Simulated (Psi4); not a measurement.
Geometry relaxation, with input and output: H2 (part 1 of 3)

- system: H2
- method: MP2/aug-cc-pV5Z, RHF (Psi4 1.11)

The geometry comes from this level: PBE0-D4/def2-TZVP.

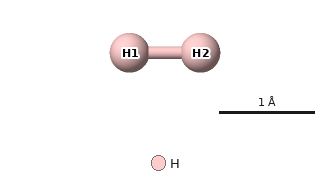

**Figure 1.** The starting structure (ball-and-stick view, seen at a tilt; atoms are numbered from 1 in the order of the input). Bond lengths as drawn: H–H 0.75 Å.

Input (input.inp):
```
memory 1.6 GB

molecule molecule1 {
  0 1
  H      0.319300    -0.099200     0.165500
  H     -0.319300     0.099200    -0.165500
  units angstrom
  symmetry c1
}

set {
  reference       rhf
  puream          true
  scf_type        df
  num_frozen_docc 0
  g_convergence   gau_tight
  geom_maxiter    50
}

optimize("mp2/aug-cc-pV5Z")
```

Hardware: 1 thread of Intel Xeon (Granite Rapids), 12 GiB of memory available, shared host.

Launch command:
```bash
psi4 input.inp input.out -n 1
```

What the program printed:
```
Psi4 1.11 release

gradient() will perform analytic gradient computation.

   => Loading Basis Set <=

    Name: AUG-CC-PV5Z
    Role: ORBITAL
    Keyword: BASIS

         ---------------------------------------------------------
                                   SCF
                              RHF Reference
                        1 Threads,   1525 MiB Core
         ---------------------------------------------------------

  ==> Geometry <==

    Molecular point group: c1
    Full point group: D_inf_h

    Geometry (in Angstrom), charge = 0, multiplicity = 1:

       Center              X                  Y                   Z               Mass
    ------------   -----------------  -----------------  -----------------  -----------------
         H            0.373072888321     0.000000000000     0.000000000000     1.007825032230
         H           -0.373072888321    -0.000000000000    -0.000000000000     1.007825032230

  Running in c1 symmetry.

  Rotational constants: A = ************  B =     60.08886  C =     60.08886 [cm^-1]
  Rotational constants: A = ************  B = 1801418.77025  C = 1801418.77025 [MHz]
  Nuclear repulsion =    0.709214241018519

  Charge       = 0
  Multiplicity = 1
  Electrons    = 2
  Nalpha       = 1
  Nbeta        = 1

  ==> Algorithm <==

  SCF Algorithm Type is DF.
  DIIS enabled.
  MOM disabled.
  Fractional occupation disabled.
  Guess Type is SAD.
  Energy threshold   = 1.00e-10
  Density threshold  = 1.00e-10
  Integral threshold = 1.00e-12

  ==> Primary Basis <==

  Basis Set: AUG-CC-PV5Z
    Blend: AUG-CC-PV5Z
    Number of shells: 40
    Number of basis functions: 160
    Number of Cartesian functions: 210
    Spherical Harmonics?: true
    Max angular momentum: 4

   => Loading Basis Set <=

    Name: (AUG-CC-PV5Z AUX)
    Role: JKFIT
    Keyword: DF_BASIS_SCF

  ==> Integral Setup <==

  DFHelper Memory: AOs need 0.052 GiB; user supplied 1.118 GiB.
  SCF_SUBTYPE=INCORE selected. In-core MEM_DF algorithm will be used.
  Using in-core AOs.

  ==> MemDFJK: Density-Fitted J/K Matrices <==

    J tasked:                   Yes
    K tasked:                   Yes
    wK tasked:                   No
    Memory [MiB]:              1144
    Algorithm:                 Core
    Schwarz Cutoff:           1E-12
    Mask sparsity (%):       0.0000
    Fitting Condition:        1E-10

   => Auxiliary Basis Set <=

  Basis Set: (AUG-CC-PV5Z AUX)
    Blend: AUG-CC-PV5Z-JKFIT
    Number of shells: 46
    Number of basis functions: 238
    Number of Cartesian functions: 348
    Spherical Harmonics?: true
    Max angular momentum: 5

  Minimum eigenvalue in the overlap matrix is 5.8943461268E-06.
  Reciprocal condition number of the overlap matrix is 8.8881204229E-07.
    Using symmetric orthogonalization.

  ==> Pre-Iterations <==

  SCF Guess: Superposition of Atomic Densities via on-the-fly atomic UHF (no occupation information).

   -------------------------
    Irrep   Nso     Nmo
   -------------------------
     A        160     160
   -------------------------
    Total     160     160
   -------------------------

  ==> Iterations <==

                           Total Energy        Delta E     RMS |[F,P]|

   @DF-RHF iter SAD:    -0.83761850261143   -8.37619e-01   0.00000e+00
   @DF-RHF iter   1:    -1.13016663634650   -2.92548e-01   2.95880e-04 DIIS/ADIIS
   @DF-RHF iter   2:    -1.13335987388924   -3.19324e-03   6.64992e-05 DIIS
   @DF-RHF iter   3:    -1.13353736176775   -1.77488e-04   5.77508e-06 DIIS
   @DF-RHF iter   4:    -1.13353841725509   -1.05549e-06   2.93480e-07 DIIS
   @DF-RHF iter   5:    -1.13353841939914   -2.14404e-09   1.65466e-08 DIIS
   @DF-RHF iter   6:    -1.13353841940979   -1.06508e-11   1.20365e-09 DIIS
   @DF-RHF iter   7:    -1.13353841940992   -1.33449e-13   1.28128e-10 DIIS
   @DF-RHF iter   8:    -1.13353841940994   -1.37668e-14   1.00563e-11 DIIS
  Energy and wave function converged.

  ==> Post-Iterations <==

    Orbital Energies [Eh]
    ---------------------

    Doubly Occupied:

       1A     -0.593023

    Virtual:

       2A      0.038646     3A      0.042802     4A      0.151439
       5A      0.152602     6A      0.152602     7A      0.190874
       8A      0.198029     9A      0.198029    10A      0.250936
      11A      0.285051    12A      0.382953    13A      0.487844
      14A      0.487844    15A      0.545822    16A      0.545822
      17A      0.549902    18A      0.549902    19A      0.552235
      20A      0.552235    21A      0.556478    22A      0.600689
      23A      0.600689    24A      0.725162    25A      0.857012
      26A      0.876248    27A      1.140739    28A      1.140739
      29A      1.175607    30A      1.175607    31A      1.225029
      32A      1.320094    33A      1.320094    34A      1.321696
      35A      1.321696    36A      1.333239    37A      1.333239
      38A      1.343315    39A      1.343315    40A      1.350474
      41A      1.356814    42A      1.356814    43A      1.415989
      44A      1.727552    45A      1.738933    46A      1.738933
      47A      1.825376    48A      1.825376    49A      2.257107
      50A      2.334640    51A      2.334640    52A      2.381169
      53A      2.633945    54A      2.730422    55A      2.730422
      56A      2.771983    57A      2.771983    58A      2.832884
      59A      2.832884    60A      3.032005    61A      3.032005
      62A      3.087589    63A      3.087589    64A      3.133971
      65A      3.133971    66A      3.150404    67A      3.195238
      68A      3.195238    69A      3.304808    70A      3.304808
      71A      3.352065    72A      3.352065    73A      3.352370
      74A      3.352370    75A      3.476387    76A      3.543755
      77A      3.980588    78A      3.980588    79A      4.042342
      80A      4.044378    81A      4.044378    82A      4.441754
      83A      4.551472    84A      4.551472    85A      4.961896
      86A      4.961896    87A      5.142325    88A      5.142325
      89A      5.277602    90A      5.592767    91A      5.592767
      92A      5.640164    93A      5.640164    94A      5.771265
      95A      5.771265    96A      5.847238    97A      5.847238
      98A      5.969671    99A      6.760714   100A      6.869041
     101A      6.869041   102A      7.068609   103A      7.068609
     104A      7.070866   105A      7.371811   106A      7.371811
     107A      8.500636   108A      8.748061   109A      9.033229
     110A      9.033229   111A     12.091791   112A     12.091791
     113A     12.166868   114A     12.166868   115A     12.506777
     116A     12.506777   117A     12.748250   118A     12.748250
     119A     13.199114   120A     13.199114   121A     13.219320
     122A     13.608072   123A     13.608072   124A     13.703072
     125A     13.703072   126A     13.844022   127A     13.844022
     128A     14.024361   129A     14.024361   130A     14.157289
     131A     14.184152   132A     14.215499   133A     14.215499
     134A     14.368430   135A     14.368430   136A     14.924073
     137A     14.924073   138A     14.986721   139A     15.011607
     140A     15.011607   141A     15.455729   142A     15.455729
     143A     15.462558   144A     15.462558   145A     15.784775
     146A     17.192571   147A     17.297267   148A     17.297267
     149A     17.499560   150A     17.742953   151A     17.742953
     152A     18.692178   153A     18.692178   154A     18.908901
     155A     18.908901   156A     19.395788   157A     23.038422
     158A     24.039658   159A     24.039658   160A     28.807627

    Final Occupation by Irrep:
              A
    DOCC [     1 ]
    NA   [     1 ]
    NB   [     1 ]

  @DF-RHF Final Energy:    -1.13353841940994

   => Energetics <=

    Nuclear Repulsion Energy =              0.7092142410185193
    One-Electron Energy =                  -2.4994591757875098
    Two-Electron Energy =                   0.6567065153590541
    Total Energy =                         -1.1335384194099365

Computation Completed

Properties will be evaluated at   0.000000,   0.000000,   0.000000 [a0]

Properties computed using the SCF density matrix

 Multipole Moments:

 ------------------------------------------------------------------------------------
     Multipole            Electronic (a.u.)      Nuclear  (a.u.)        Total (a.u.)
 ------------------------------------------------------------------------------------

 L = 1.  Multiply by 2.5417464519 to convert [e a0] to [Debye]
 Dipole X            :          0.0000000            0.0000000            0.0000000
 Dipole Y            :          0.0000000            0.0000000            0.0000000
 Dipole Z            :         -0.0000000            0.0000000           -0.0000000
 Magnitude           :                                                    0.0000000

 ------------------------------------------------------------------------------------

	total time  =          1 seconds =       0.02 minutes

  //>>>>>>>>>>>>>>>>>>>>>>>>>>>>>>>>>>>//
  //               DFMP2               //
  //<<<<<<<<<<<<<<<<<<<<<<<<<<<<<<<<<<<//

   => Loading Basis Set <=

    Name: (AUG-CC-PV5Z AUX)
    Role: RIFIT
    Keyword: DF_BASIS_MP2

	 --------------------------------------------------------
	                          DF-MP2
	      2nd-Order Density-Fitted Moller-Plesset Theory
	              RMP2 Wavefunction,   1 Threads

	 --------------------------------------------------------

   => Auxiliary Basis Set <=

  Basis Set: (AUG-CC-PV5Z AUX)
    Blend: AUG-CC-PV5Z-RI
    Number of shells: 54
    Number of basis functions: 254
    Number of Cartesian functions: 364
    Spherical Harmonics?: true
    Max angular momentum: 5

	 --------------------------------------------------------
	                 NBF =   160, NAUX =   254
	 --------------------------------------------------------
	   CLASS    FOCC     OCC    AOCC    AVIR     VIR    FVIR
	   PAIRS       0       1       1     159     159       0
	 --------------------------------------------------------

  DFHelper Memory: AOs need 0.052 GiB; user supplied 1.118 GiB.
  SCF_SUBTYPE=INCORE selected. In-core MEM_DF algorithm will be used.
  Using in-core AOs.

         ------------------------------------------------------------
                                     CPHF
         ------------------------------------------------------------

  ==> Geometry <==

    Molecular point group: c1
    Full point group: D_inf_h

    Geometry (in Angstrom), charge = 0, multiplicity = 1:

       Center              X                  Y                   Z               Mass
    ------------   -----------------  -----------------  -----------------  -----------------
         H            0.373072888321     0.000000000000     0.000000000000     1.007825032230
         H           -0.373072888321    -0.000000000000    -0.000000000000     1.007825032230

  Nuclear repulsion =    0.709214241018519
  Reference energy  =   -1.133538419409936

  ==> Basis Set <==

  Basis Set: AUG-CC-PV5Z
    Blend: AUG-CC-PV5Z
    Number of shells: 40
    Number of basis functions: 160
    Number of Cartesian functions: 210
    Spherical Harmonics?: true
    Max angular momentum: 4

   Number of roots    =         1
   Preconditioning    =    JACOBI
   Convergence cutoff =     1E-06
   Maximum iterations =       100

   => Auxiliary Basis Set <=

  Basis Set: (AUG-CC-PV5Z AUX)
    Blend: AUG-CC-PV5Z-JKFIT
    Number of shells: 46
    Number of basis functions: 238
    Number of Cartesian functions: 348
    Spherical Harmonics?: true
    Max angular momentum: 5

  ==> CPHF Iterations <==

  => Iterations <=

             Iter  Converged  Remaining    Residual
  CGR           1          0          1   1.390E-02
  CGR           2          0          1   9.960E-04
  CGR           3          0          1   5.626E-05
  CGR           4          0          1   4.894E-06
  CGR           5          1          0   3.778E-07

    CGRSolver converged.

  ==> DFCorrGrad: Density-Fitted Correlated Gradients <==

    Integrals threads:           1
    Memory [GiB]:            1.118
    Schwarz Cutoff:          0E+00
    Fitting Condition:       1E-10

   => Auxiliary Basis Set <=

  Basis Set: (AUG-CC-PV5Z AUX)
    Blend: AUG-CC-PV5Z-JKFIT
    Number of shells: 46
    Number of basis functions: 238
    Number of Cartesian functions: 348
    Spherical Harmonics?: true
    Max angular momentum: 5

	-----------------------------------------------------------
	 ==================> DF-MP2 Energies <====================
	-----------------------------------------------------------
	 Reference Energy          =      -1.1335384194099365 [Eh]
	 Singles Energy            =      -0.0000000000000000 [Eh]
	 Same-Spin Energy          =       0.0000000000000000 [Eh]
	 Opposite-Spin Energy      =      -0.0337578120360269 [Eh]
	 Correlation Energy        =      -0.0337578120360269 [Eh]
	 Total Energy              =      -1.1672962314459634 [Eh]
	-----------------------------------------------------------
	 ================> DF-SCS-MP2 Energies <==================
	-----------------------------------------------------------
	 SCS Same-Spin Scale       =       0.3333333333333333 [-]
	 SCS Opposite-Spin Scale   =       1.2000000000000000 [-]
	 SCS Same-Spin Energy      =       0.0000000000000000 [Eh]
	 SCS Opposite-Spin Energy  =      -0.0405093744432322 [Eh]
	 SCS Correlation Energy    =      -0.0405093744432322 [Eh]
	 SCS Total Energy          =      -1.1740477938531688 [Eh]
	-----------------------------------------------------------

  -Total Gradient:
     Atom            X                  Y                   Z
    ------   -----------------  -----------------  -----------------
       1        0.007284796401     0.000000000000     0.000000000000
       2       -0.007284796401    -0.000000000000    -0.000000000000

	total time  =          2 seconds =       0.03 minutes

    			-----------------------------------------

    			 OPTKING 3.0: for geometry optimizations

    			        with contributions from

    			-----------------------------------------

	                            ===> Fragment 1 <==

	 Z (Atomic Numbers)          Masses                          Geom
	       1.000000             1.007825          0.70500558  0.00000000  0.00000000
	       1.000000             1.007825         -0.70500558 -0.00000000 -0.00000000

	 - Coordinate -           - BOHR/RAD -       - ANG/DEG -
	 R(1,2)           =         1.410011           0.746146

	        --- Internal Coordinate Step in ANG or DEG, aJ/ANG or AJ/DEG ---
	-------------------------------------------------------------------------------
	           Coordinate      Previous         Force          Change          New
	           ----------      --------        ------          ------        ------
	               R(1,2)       0.74615       -0.06002       -0.01006       0.73609
	-------------------------------------------------------------------------------

	                                 ==> Convergence Check <==

	Measures of convergence in internal coordinates in au.

	Criteria marked as inactive (o), active & met (*), and active & unmet ( ).

	----------------------------------------------------------------------------------------------~
	   Step    Total Energy     Delta E     Max Force     RMS Force      Max Disp      RMS Disp   ~
	----------------------------------------------------------------------------------------------~
	  Convergence Criteria              o    1.50e-05 *    1.00e-05 *    6.00e-05 *    4.00e-05 *~
	----------------------------------------------------------------------------------------------~
	     1      -1.16729623   -1.17e+00 o    7.28e-03      7.28e-03      1.90e-02      1.90e-02    ~
	----------------------------------------------------------------------------------------------

Next Geometry in Ang
	Fragment 1 (Ang)

	    H   0.3680448577   0.0000000000   0.0000000000
	    H  -0.3680448577  -0.0000000000  -0.0000000000

    Structure for next step:
    Molecular point group: c1
    Full point group: D_inf_h

    Geometry (in Angstrom), charge = 0, multiplicity = 1:

    H            0.368044857706     0.000000000000     0.000000000000
    H           -0.368044857706    -0.000000000000    -0.000000000000

gradient() will perform analytic gradient computation.

  ==> Geometry <==

    Molecular point group: c1
    Full point group: D_inf_h

    Geometry (in Angstrom), charge = 0, multiplicity = 1:

       Center              X                  Y                   Z               Mass
    ------------   -----------------  -----------------  -----------------  -----------------
         H            0.368044857706     0.000000000000     0.000000000000     1.007825032230
         H           -0.368044857706    -0.000000000000    -0.000000000000     1.007825032230

  Running in c1 symmetry.

  Rotational constants: A = ************  B =     61.74188  C =     61.74188 [cm^-1]
  Rotational constants: A = ************  B = 1850975.00496  C = 1850975.00496 [MHz]
  Nuclear repulsion =    0.718903143992581

  Charge       = 0
  Multiplicity = 1
  Electrons    = 2
  Nalpha       = 1
  Nbeta        = 1

  ==> Algorithm <==

  SCF Algorithm Type is DF.
  DIIS enabled.
  MOM disabled.
  Fractional occupation disabled.
  Guess Type is READ.
  Energy threshold   = 1.00e-10
  Density threshold  = 1.00e-10
  Integral threshold = 1.00e-12

   => Loading Basis Set <=

    Name: AUG-CC-PV5Z
    Role: ORBITAL
    Keyword: BASIS

  Reading orbitals from file scr/output.180.npy, no projection.

   => Auxiliary Basis Set <=
```

The Psi4 run behind this (2 atoms in its input) took 8.7 s of wall time on one thread of Intel Xeon 6975P-C (Granite Rapids). The machine was shared, so the time is rough.
